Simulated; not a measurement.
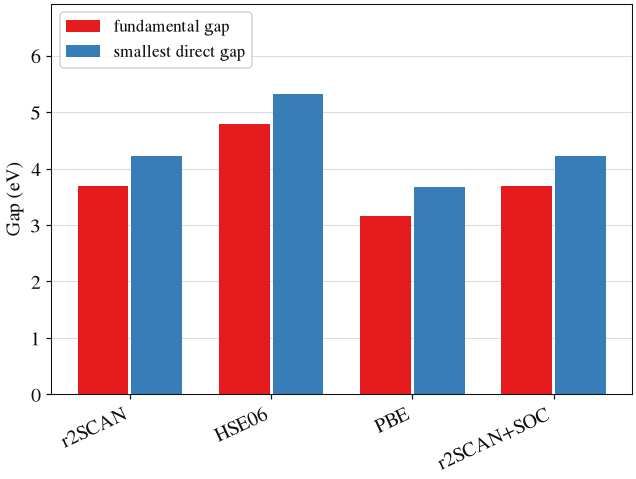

Gaps of ZrO$_{2}$, space group I4/mmm (No. 139), 3 atoms in the cell, fluorite type, uniaxial (z) strain −2.0%, at several levels of theory on one cell (plane waves and PAW; edges over the mesh and the special points).

Question: How does the gap depend on the level, and does its kind change?

Answer: In rising order: PBE 3.17 eV, r2SCAN 3.69 eV, r2SCAN+SOC 3.70 eV and HSE06 4.79 eV. It is indirect at every level.

Time and hardware: 4 timed runs behind this needed 0.93 to 24 s of wall time each, on 2 threads of AMD EPYC 7R13 (Zen 3), plus one NVIDIA H100 GPU for 2 of the runs. Shared hosts; development build.
